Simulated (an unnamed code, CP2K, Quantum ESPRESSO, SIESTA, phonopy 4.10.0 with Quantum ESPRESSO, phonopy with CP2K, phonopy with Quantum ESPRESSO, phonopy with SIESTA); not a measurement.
# SbH3 (Pm-3m): phonons from several programs

Aim: the phonons of SbH3 (Pm-3m) from the forces of several programs and bases.

Method: DFT LDA, plane waves, GBRV ultrasoft pseudopotentials (first level), in Quantum ESPRESSO 7.5.

The structure was built from a prototype and need not be the compound's stable phase.

### 1. The starting structure

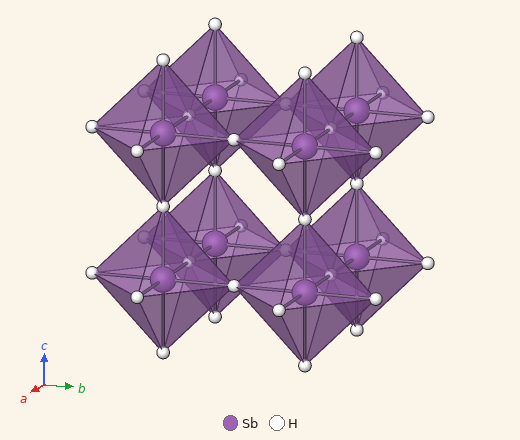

The starting structure, seen slightly off an axis (antimony purple, hydrogen white). Some periodic images of atoms are drawn too.

### 2. A first look

A cheap run with smearing and empty bands tells whether the crystal has a gap, which sets the smearing width and the k meshes later on.

This step: DFT LDA, scalar-relativistic, plane waves, PAW; PAW set soft_1 (unnamed code).

File input.yaml:

```yaml
crystal:
  lattice:
    - [4.268, 0.0, 0.0]
    - [0.0, 4.268, 0.0]
    - [0.0, 0.0, 4.268]
  atoms:
    - { symbol: Sb, position: [0.0, 0.0, 0.0] }
    - { symbol: H, position: [0.5, 0.0, 0.0] }
    - { symbol: H, position: [0.0, 0.5, 0.0] }
    - { symbol: H, position: [0.0, 0.0, 0.5] }
kpoints:
  mp_grid: { grid: [4, 4, 4] }
hamiltonian:
  xc: lda
  pseudopotentials: { kind: paw, paw: { folder: soft_1 }, xc_functional: pbe }
scf:
  occupations: { method: gaussian, width: 0.1 }
output:
  forces: true
  stress: true
  eigenvalues: true
```

Started as:

```bash
$ dft run input.yaml --threads 8 --pin off --max-ram 17408MiB --backend cpu --events-out ev --progress --plain --runs-dir out
```

Numbers of over 12 decimals in the logs are rounded to 6 here.

The program printed:

```text
Engine: dft, x86_64-unknown-linux-gnu
Pseudopotentials: kind: paw
Pseudopotential: Sb, paw, valence charge 15, recommended cutoff 420 eV (normal), soft_1/Sb.paw
Pseudopotential: H, paw, valence charge 1, recommended cutoff 420 eV (normal), soft_1/H.paw
Functional definition: SPW92
  exchange = slater_x
  correlation = pw_c
Crystal: 4 atoms, lattice volume = 77.745 Å³
Basis set: ecut = 420 eV, 1503 PW (Γ)
Bands: 13, of which v1, the nominal top of the filled ones, is band 9 counted from 1 (8 counted from 0)
Symmetry: 48 space group operations
Space group: Pm-3m (ITA 221), of the structure as read, at distance tolerance 4.3e-5 Å
k-points: 10 of 64
Non-local potential: Sb, projectors of the file, l = 0: 2, l = 1: 2, l = 2: 2, l = 3: 1
Non-local potential: H, projectors of the file, l = 0: 2, l = 1: 1
PAW form: soft (Blöchl's): semilocal exchange-correlation on the pseudo side does not see the compensation charge
[...]
E_smearing   = -0.018724  (= −TS)
  E_closure    = 0.000000  (closes the sum)
  Σ components = -6380.107389   (vs F -6380.107389, Δ=0.00e0)
--- Forces (eV/Å), atoms counted from 1 ---
  atom   1  Sb     0.00000000     0.00000000    -0.00000000
  atom   2  H      0.00000000     0.00000000    -0.00000000
  atom   3  H      0.00000000    -0.00000000    -0.00000000
  atom   4  H     -0.00000000    -0.00000000     0.00000000
  max |Σ_I F_I| component: 2.32e-30 eV/Å
--- Stress (GPa, compression-positive) ---
       -6.248929      -0.000000       0.000000
       -0.000000      -6.248929       0.000000
        0.000000       0.000000      -6.248929
  P = ⅓ Tr σ = -6.2489 GPa (-62.489 kbar)
--- Band table (eV; the first three rows and the last of 10) ---
  k-point 0: bands = [... 5 lower, -9.0038, 0.0411, 0.0411, 1.4438, 1.4438, 1.4438, 3.4981, 9.1911]
  k-point 1: bands = [... 5 lower, -8.7359, -2.2621, 0.1100, 1.6165, 1.6165, 2.3692, 6.0835, 7.9392]
  k-point 2: bands = [... 5 lower, -8.3967, -3.5756, 0.1817, 1.8093, 1.8093, 2.7753, 6.5533, 9.0933]
  k-point 9: bands = [... 5 lower, -6.8985, -3.1021, -3.1021, -3.1021, 5.7012, 5.7012, 5.7012, 8.3241]
[key lines of the parts left out:]
SCF converged after 8 iterations
Free energy (F): -6380.107389 eV
Fermi energy:    1.665843 eV
```

Wall time 0.19 s (8 threads of AMD EPYC 9B45 (Zen 5), shared host); peak memory 0.36 GiB; 0.55 s of CPU time.

Worked out from the results:

```
pressure          : -6.249 GPa
volume per atom   : 19.44 Å³
gap on the k-mesh : 0 eV
```

No gap opens on this mesh, so smearing is kept; the start stands at -6.2 GPa.

### 3. Relaxing the cell, Quantum ESPRESSO LDA

A level has its own equilibrium cell, which is sought here; levels that aren't relaxed below take the first one's cell. Plane waves with GBRV ultrasoft potentials: the basis doesn't move with the atoms and converges with the cutoff.

This step: DFT LDA, plane waves, GBRV ultrasoft pseudopotentials (Quantum ESPRESSO 7.5).

File relax.py:

```python
import os
import numpy as np
from ase.io import read, write
from ase.calculators.espresso import Espresso, EspressoProfile
from ase.constraints import FixSymmetry
from ase.optimize import BFGS
from ase.filters import FrechetCellFilter

def calculator(label):
    return Espresso(profile=EspressoProfile(command='mpirun -n 8 pw.x -nk 8', pseudo_dir=os.path.abspath('pseudo')), directory=label,
                    pseudopotentials={'Sb': 'Sb.upf', 'H': 'H.upf'}, kpts=(10, 10, 10),
                    input_data=dict(ecutwfc=54.0, ecutrho=324.0, occupations='smearing', smearing='fd', degauss=0.00735, conv_thr=1e-10,
                                    mixing_beta=0.7, electron_maxstep=200, tprnfor=True, tstress=True))

atoms = read('POSCAR')
atoms.set_constraint(FixSymmetry(atoms, symprec=1e-3))
atoms.calc = calculator('relax')
opt = BFGS(FrechetCellFilter(atoms), trajectory='relax.traj')
if not opt.run(fmax=0.002, steps=80):
    raise RuntimeError('relaxation not converged')
print('cell', atoms.cell.cellpar().round(4), 'volume per atom', round(atoms.get_volume() / len(atoms), 4))
```

File POSCAR:

```
Sb H 
 1.0000000000000000
     4.2679999999999998    0.0000000000000000    0.0000000000000000
     0.0000000000000000    4.2679999999999998    0.0000000000000000
     0.0000000000000000    0.0000000000000000    4.2679999999999998
 Sb  H  
   1   3
Direct
  0.0000000000000000  0.0000000000000000  0.0000000000000000
  0.5000000000000000  0.0000000000000000  0.0000000000000000
  0.0000000000000000  0.5000000000000000  0.0000000000000000
  0.0000000000000000  0.0000000000000000  0.5000000000000000
```

Started as:

```bash
$ python relax.py
```

The program printed:

```text
[clock times left out]
Step          Energy          fmax
BFGS:    0    -2555.947969        0.825322
BFGS:    1    -2555.976692        0.800120
BFGS:    2    -2556.311929        0.295098
BFGS:    3    -2556.351735        0.075537
BFGS:    4    -2556.354289        0.004969
BFGS:    5    -2556.354298        0.000057
cell [ 3.9534  3.9534  3.9534 90.     90.     90.    ] volume per atom 15.4469
```

Relaxation path:

| step | energy less that of the first step (eV) | volume (Å³) |
| --- | --- | --- |
| 1 | 0.0000 | 77.75 |
| 2 | -0.0287 | 77.06 |
| 3 | -0.3640 | 66.33 |
| 4 | -0.4038 | 60.76 |
| 5 | -0.4063 | 61.86 |
| 6 | -0.4063 | 61.79 |

| conventional cell, symmetrised | before | after | change |
| --- | --- | --- | --- |
| a (Å) | 4.268 | 3.953 | -7.4 % |
| b (Å) | 4.268 | 3.953 | -7.4 % |
| c (Å) | 4.268 | 3.953 | -7.4 % |
| volume (Å³/atom) | 19.44 | 15.45 | -20.5 % |

The relaxed structure:

```
CELL_PARAMETERS angstrom
3.95337 0.00000 0.00000
0.00000 3.95337 0.00000
0.00000 0.00000 3.95337
ATOMIC_POSITIONS crystal
Sb 0.00000 0.00000 0.00000
H 0.50000 0.00000 0.00000
H 0.00000 0.50000 0.00000
H 0.00000 0.00000 0.50000
```

Worked out from the results:

```yaml
volume_per_atom: 15.45 Å³
```

The cutoff is raised for this step, since the stress converges more slowly than the forces and a low one would shrink the cell.

### 4. Forces on displaced supercells, Quantum ESPRESSO LDA (own cell)

Moving one atom of a 2×2×2 supercell by 0.01 Å and reading all forces gives a row of force constants; symmetry keeps the number of cells small.

File forces.py:

```python
import os
import numpy as np
from ase.io import read, write
from ase.calculators.espresso import Espresso, EspressoProfile
from glob import glob

def calculator(label):
    return Espresso(profile=EspressoProfile(command='mpirun -n 8 pw.x -nk 8', pseudo_dir=os.path.abspath('pseudo')), directory=label,
                    pseudopotentials={'Sb': 'Sb.upf', 'H': 'H.upf'}, kpts=(4, 4, 4),
                    input_data=dict(ecutwfc=40.0, ecutrho=240.0, occupations='smearing', smearing='fd', degauss=0.00735, conv_thr=1e-10,
                                    mixing_beta=0.7, electron_maxstep=200, tprnfor=True, tstress=False))

forces = []
for name in sorted(glob('POSCAR-*')):
    atoms = read(name, format='vasp')
    atoms.calc = calculator(name.replace('POSCAR', 'disp'))
    forces.append(atoms.get_forces())
    print(name, 'energy', round(atoms.get_potential_energy(), 6), 'eV  largest force', round(float(abs(forces[-1]).max()), 5), 'eV/A', flush=True)
np.save('forces.npy', np.array(forces))
```

File POSCAR:

```
Sb H 
 1.0000000000000000
     3.9533692999999985    0.0000000000000000    0.0000000000000000
     0.0000000000000000    3.9533692999999985    0.0000000000000000
     0.0000000000000000    0.0000000000000000    3.9533692999999985
 Sb  H  
   1   3
Direct
  0.0000000000000000  0.0000000000000000  0.0000000000000000
  0.5000000000000000  0.0000000000000000  0.0000000000000000
  0.0000000000000000  0.5000000000000000  0.0000000000000000
  0.0000000000000000  0.0000000000000000  0.5000000000000000
```

File displace.py:

```python
import phonopy
from phonopy.interface.calculator import read_crystal_structure, write_supercells_with_displacements

cell, info = read_crystal_structure('POSCAR', interface_mode='vasp')
ph = phonopy.Phonopy(cell, supercell_matrix=[2, 2, 2], primitive_matrix='P')
ph.generate_displacements(distance=0.01)
write_supercells_with_displacements('vasp', ph.supercell, ph.supercells_with_displacements)
ph.save('phonopy_disp.yaml')
print(len(ph.supercells_with_displacements), 'displaced supercells of', len(ph.supercell), 'atoms')
```

Started as:

```bash
$ python displace.py
$ python forces.py
```

The program printed:

```text
POSCAR-001 energy -20450.371074 eV  largest force 0.10097 eV/A
POSCAR-002 energy -20450.371176 eV  largest force 0.05524 eV/A
```

The largest force components lie between 0.055 and 0.10 eV/Å. The forces are taken at 40 Ry, well under the cutoff of the relaxation, so they carry a larger basis error.

### 5. Force constants by phonopy, Quantum ESPRESSO LDA (own cell)

Forces over shifts give the constants, symmetry fills in the rest, and the drift of the forces is removed so that the acoustic modes vanish at Γ. Only wavevectors that fit the supercell are exact.

File phonons.py:

```python
import numpy as np
import phonopy

ph = phonopy.load('phonopy_disp.yaml', produce_fc=False, is_nac=False)
f = np.load('forces.npy')
ph.forces = f - f.mean(axis=1, keepdims=True)
ph.produce_force_constants()
ph.symmetrize_force_constants()
ph.run_mesh([2, 2, 2], is_gamma_center=True)
for q, w, x in zip(ph.mesh.qpoints, ph.mesh.weights, ph.mesh.frequencies):
    print('q', np.round(q, 4), 'weight', w, 'THz', np.round(x, 3))
ph.run_mesh([15, 15, 15], is_gamma_center=True)
ph.run_thermal_properties(temperatures=[100, 300], cutoff_frequency=0.05)
for t, F, S, C in zip(*ph.thermal_properties.thermal_properties):
    print(f'T {t:.0f} K  F {F:.3f} kJ/mol  S {S:.3f} J/K/mol  Cv {C:.3f} J/K/mol')
```

Started as:

```bash
$ python phonons.py
```

The program printed:

```text
q [0. 0. 0.] weight 1 THz [-43.745 -43.745 -43.745  -0.      0.      0.     16.403  16.403  16.403
  17.133  17.133  17.133]
q [-0.5  0.   0. ] weight 3 THz [-48.767 -48.767  -5.327   1.2     1.2     3.11    8.062  15.869  15.869
  16.68   16.68   38.613]
q [-0.5 -0.5  0. ] weight 3 THz [-53.19    1.723   4.484   4.484   6.788   8.519   8.519  15.885  15.885
  22.861  34.492  40.844]
q [-0.5 -0.5 -0.5] weight 1 THz [ 4.969  4.969  4.969  6.823  6.823  6.823 22.963 22.963 22.963 31.49
 39.887 39.887]
T 100 K  F 25.250 kJ/mol  S 16.970 J/K/mol  Cv 23.313 J/K/mol
T 300 K  F 17.422 kJ/mol  S 59.662 J/K/mol  Cv 55.936 J/K/mol
```

Numbers from this step:

| Quantity | Value |
| --- | --- |
| share of modes beyond 3i cm⁻¹ on the dense interpolated mesh | 0.1869 |
| lowest frequency on the path | -1774 cm⁻¹ |
| highest optical zone-centre mode (no LO-TO term) | 571.5 cm⁻¹ |
| lowest optical zone-centre mode | -1459 cm⁻¹ |
| lowest mode on the q mesh (acoustic ones at the zone centre apart) | -1774 cm⁻¹ |

No LO-TO term; unit eigenvectors of the mass-weighted matrix. The modes at Γ (shares of kinetic energy by element, %) (negative means imaginary):

| mode | frequency (cm⁻¹) | symmetry | Sb % | H % |
| --- | --- | --- | --- | --- |
| 1 | -1459.2 | T1u | 1 | 99 |
| 2 | -1459.2 | T1u | 1 | 99 |
| 3 | -1459.2 | T1u | 1 | 99 |
| 4 | 0.0 | T1u | 98 | 2 |
| 5 | 0.0 | T1u | 98 | 2 |
| 6 | 0.0 | T1u | 98 | 2 |
| 7 | 547.2 | T2u | 0 | 100 |
| 8 | 547.2 | T2u | 0 | 100 |
| 9 | 547.2 | T2u | 0 | 100 |
| 10 | 571.5 | T1u | 1 | 99 |
| 11 | 571.5 | T1u | 1 | 99 |
| 12 | 571.5 | T1u | 1 | 99 |

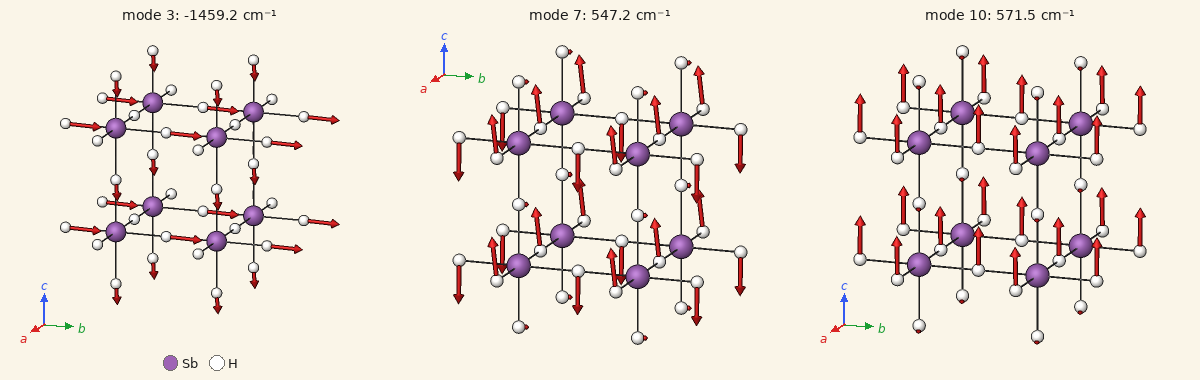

Displacement patterns of modes 3, 7 and 10 at Γ; arrows are exaggerated. Some periodic images of atoms are drawn too.

Frequencies (cm⁻¹) at each irreducible wavevector; negative means imaginary. Frequencies by wavevector:

```csv
q (fractions),star,mode 1,mode 2,mode 3,mode 4,mode 10,mode 11,mode 12
0 0 0,1,-1459,-1459,-1459,0,571.5,571.5,571.5
-0.5 0 0,3,-1627,-1627,-177.7,40.02,556.4,556.4,1288
-0.5 -0.5 0,3,-1774,57.49,149.6,149.6,762.5,1151,1362
-0.5 -0.5 -0.5,1,165.8,165.8,165.8,227.6,1050,1330,1330
```

Phonopy, no LO-TO term. The phonon branches at the labelled points (cm⁻¹):

```
    point  branch 1  branch 2  branch 3  branch 4  branch 9  branch 10  branch 11  branch 12
        Γ     -1459     -1459     -1459         0       547        572        572        572
        X     -1627     -1627      -178        40       529        556        556       1288
        M     -1774        58       150       150       530        763       1150       1362
        Γ     -1459     -1459     -1459         0       547        572        572        572
        R       166       166       166       228       766       1050       1330       1330
        X     -1627     -1627      -178        40       529        556        556       1288
jump to R       166       166       166       228       766       1050       1330       1330
        M     -1774        58       150       150       530        763       1150       1362
```

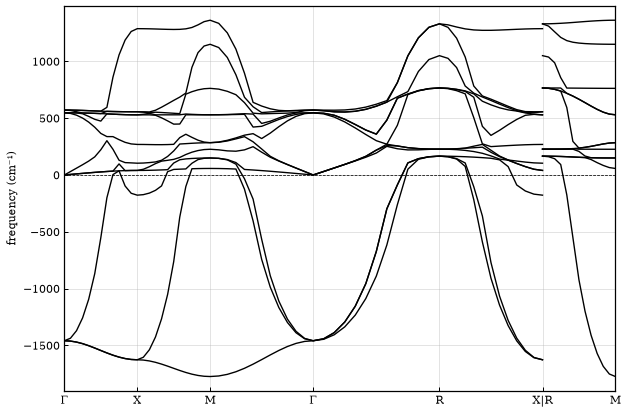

Phonon branches along the path.

The phonon density of states has structure finer than the step of the table below, so its rows give means over 200 cm⁻¹, whole bins alone (the curve runs from -1781 to 1395 cm⁻¹). Peaks (cm⁻¹: height): H 256.5: 0.0143, 556.1: 0.0274, 1275.3: 0.00467; Sb 136.6: 0.0179.

Phonopy on the run's constants, 15x15x15 mesh, Gaussian sigma 22.7 cm-1. The phonon density of states by wavenumber; means over each step; values in 1/cm⁻¹/cell:

| wavenumber (cm⁻¹) | H | Sb |
| --- | --- | --- |
| -1600 | 0.00238 | 2.0e-5 |
| -1400 | 0.00199 | 2.4e-5 |
| -1200 | 0.00124 | 2.5e-5 |
| -1000 | 9.9e-4 | 3.1e-5 |
| -800 | 4.2e-4 | 3.3e-5 |
| -600 | 9.2e-4 | 1.6e-4 |
| -400 | 3.3e-4 | 1.6e-4 |
| -200 | 2.2e-4 | 8.5e-4 |
| 0 | 5.2e-4 | 0.00512 |
| 200 | 0.00806 | 0.00806 |
| 400 | 0.00582 | 3.6e-4 |
| 600 | 0.0147 | 1.1e-4 |
| 800 | 0.00316 | 5.0e-5 |
| 1000 | 8.9e-4 | 4.1e-6 |
| 1200 | 0.00267 | 3.3e-6 |

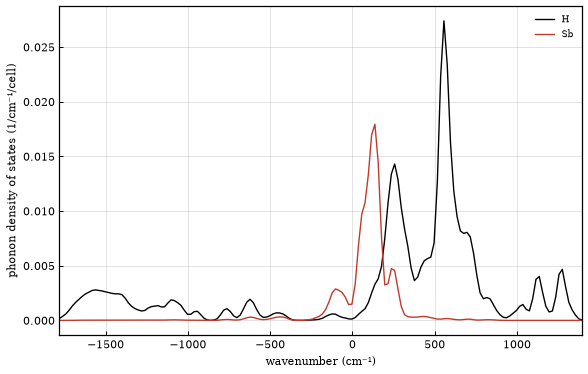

Phonon density of states, plotted against wavenumber.

The thermal lines of the log leave the imaginary modes out and are not taken as results.

The lowest mode on the 2×2×2 mesh, acoustic ones at Γ apart, is imaginary, 1774i cm⁻¹.

### 6. The level's own cell, SIESTA LDA SZP

A level has its own equilibrium cell, which is sought here; levels that aren't relaxed below take the first one's cell. Strictly confined atomic orbitals (SZP) keep the basis small; forces then carry an error of the basis and a ripple from the real-space grid.

This step: DFT LDA, numerical atomic orbitals (SZP), PseudoDojo norm-conserving pseudopotentials converted to PSML (SIESTA 5.4.2).

File relax.py:

```python
import os
import numpy as np
from ase.io import read, write
from ase.units import Rydberg
from ase.calculators.siesta import Siesta
from ase.calculators.siesta.parameters import Species
from ase.constraints import FixSymmetry
from ase.optimize import BFGS
from ase.filters import FrechetCellFilter

def calculator(label):
    return Siesta(label='siesta', directory=label, command='mpirun -n 8 siesta < PREFIX.fdf > PREFIX.out', xc='PW92', basis_set='SZP',
                  energy_shift=0.01 * Rydberg, mesh_cutoff=800 * Rydberg, spin='non-polarized', pseudo_path=os.path.abspath('pseudo'), symlink_pseudos=True,
                  species=[Species(symbol=e, basis_set='SZP', pseudopotential=e + '.psml') for e in ['Sb', 'H']],
                  fdf_arguments={'kgrid.MonkhorstPack': ['10 0 0 0.0', '0 10 0 0.0', '0 0 10 0.0'], 'SCF.DM.Tolerance': 1e-6, 'MaxSCFIterations': 200, 'SCF.MustConverge': True,
                                 'ElectronicTemperature': '0.1 eV', 'SCF.Mixer.Weight': 0.2, 'SCF.Mixer.History': 8, 'Diag.ParallelOverK': True,
                                 'Grid.CellSampling': ['0.5 0.5 0.0', '0.5 0.0 0.5', '0.0 0.5 0.5']})

atoms = read('POSCAR')
atoms.set_constraint(FixSymmetry(atoms, symprec=1e-3))
atoms.calc = calculator('relax')
opt = BFGS(FrechetCellFilter(atoms), trajectory='relax.traj')
if not opt.run(fmax=0.002, steps=80):
    raise RuntimeError('relaxation not converged')
print('cell', atoms.cell.cellpar().round(4), 'volume per atom', round(atoms.get_volume() / len(atoms), 4))
```

POSCAR is that of step 4.

Started as:

```bash
$ python relax.py
```

The program printed:

```text
[clock times left out]
Step          Energy          fmax
BFGS:    0    -2512.185643        0.172419
BFGS:    1    -2512.186887        0.164626
BFGS:    2    -2512.199618        0.001647
cell [ 4.0076  4.0076  4.0076 90.     90.     90.    ] volume per atom 16.0914
```

The steps of the relaxation:

```
step  energy less that of the first step (eV)  volume (Å³)
   1                                   0.0000        61.79
   2                                  -0.0012        61.90
   3                                  -0.0140        64.37
```

```csv
"conventional cell, symmetrised",before,after,change
a (Å),3.953,4.008,+1.4 %
b (Å),3.953,4.008,+1.4 %
c (Å),3.953,4.008,+1.4 %
volume (Å³/atom),15.45,16.09,+4.2 %
```

The relaxed structure:

```
Sb H
1.0
     4.00760    0.00000    0.00000
     0.00000    4.00760    0.00000
     0.00000    0.00000    4.00760
Sb H
1 3
Direct
  0.00000 0.00000 0.00000
  0.50000 0.00000 0.00000
  0.00000 0.50000 0.00000
  0.00000 0.00000 0.50000
```

Numbers from this step:

* volume per atom: 16.09 Å³

Its volume is 4.2 % above that of the first level, more than one functional should allow: the basis or the potentials of one of the two are at fault.

### 7. Forces on displaced supercells, SIESTA LDA SZP (own cell)

File forces.py:

```python
import os
import numpy as np
from ase.io import read, write
from ase.units import Rydberg
from ase.calculators.siesta import Siesta
from ase.calculators.siesta.parameters import Species
from glob import glob

def calculator(label):
    return Siesta(label='siesta', directory=label, command='mpirun -n 8 siesta < PREFIX.fdf > PREFIX.out', xc='PW92', basis_set='SZP',
                  energy_shift=0.01 * Rydberg, mesh_cutoff=800 * Rydberg, spin='non-polarized', pseudo_path=os.path.abspath('pseudo'), symlink_pseudos=True,
                  species=[Species(symbol=e, basis_set='SZP', pseudopotential=e + '.psml') for e in ['Sb', 'H']],
                  fdf_arguments={'kgrid.MonkhorstPack': ['4 0 0 0.0', '0 4 0 0.0', '0 0 4 0.0'], 'SCF.DM.Tolerance': 1e-6, 'MaxSCFIterations': 200, 'SCF.MustConverge': True,
                                 'ElectronicTemperature': '0.1 eV', 'SCF.Mixer.Weight': 0.2, 'SCF.Mixer.History': 8, 'Diag.ParallelOverK': True,
                                 'Grid.CellSampling': ['0.5 0.5 0.0', '0.5 0.0 0.5', '0.0 0.5 0.5']})

forces = []
for name in sorted(glob('POSCAR-*')):
    atoms = read(name, format='vasp')
    atoms.calc = calculator(name.replace('POSCAR', 'disp'))
    forces.append(atoms.get_forces())
    print(name, 'energy', round(atoms.get_potential_energy(), 6), 'eV  largest force', round(float(abs(forces[-1]).max()), 5), 'eV/A', flush=True)
np.save('forces.npy', np.array(forces))
```

File POSCAR:

```
Sb H 
 1.0000000000000000
     4.0075985999999997    0.0000000000000000    0.0000000000000000
     0.0000000000000000    4.0075985999999997    0.0000000000000000
     0.0000000000000000    0.0000000000000000    4.0075985999999997
 Sb  H  
   1   3
Direct
  0.0000000000000000  0.0000000000000000  0.0000000000000000
  0.5000000000000000  0.0000000000000000  0.0000000000000000
  0.0000000000000000  0.5000000000000000  0.0000000000000000
  0.0000000000000000  0.0000000000000000  0.5000000000000000
```

displace.py is that of step 4.

Started as:

```bash
$ python displace.py
$ python forces.py
```

The program printed:

```text
POSCAR-001 energy -20096.756541 eV  largest force 0.10937 eV/A
POSCAR-002 energy -20096.756584 eV  largest force 0.05914 eV/A
```

Numbers from this step:

```
net force left over, by displaced cell : 1.40e-4, 7.00e-5 eV/Å
```

The largest force components lie between 0.059 and 0.11 eV/Å.

(Part 1 of 2 ends here.)

[Host names and launcher messages were left out of these logs when they were recorded.]

[Logs are printed without paths, hosts, clocks, repeated set-up lines and the standing remarks that a program may print on its own settings, such as how far it seeks lower states.]

[Hosts, paths, dates, database ids (printed as entryN), source tags and the programs' standing remarks are cut or masked in the printed files.]
